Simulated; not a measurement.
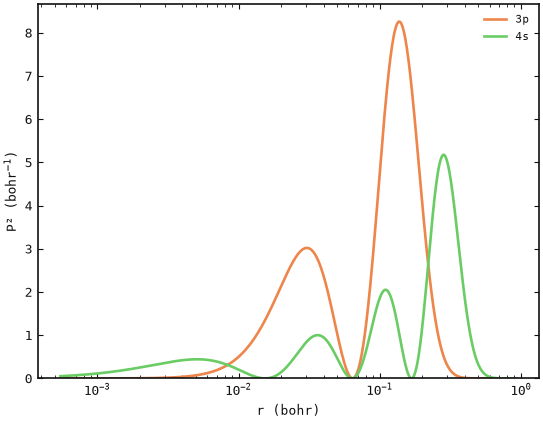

U⁶²⁺ (Z = 92, 30 electrons); electrons: [Ar] 3d10 4s2. Theory: scalar-relativistic Kohn-Sham, SCAN, spin-polarised, spherical densities, finite nucleus (computed with the in-house radial solver).

The plot shows the radial probability densities P² of 4s and 3p.

### What does the plot show?

3p: outer maximum at 0.137 bohr, ⟨r⟩ = 0.148 bohr, 1 node, eigenvalue −8058 eV; 4s: outer maximum at 0.284 bohr, ⟨r⟩ = 0.286 bohr, 3 nodes, eigenvalue −4501 eV.

Time and hardware: the run behind this took 1.4 s of wall time on one thread (processor not recorded).
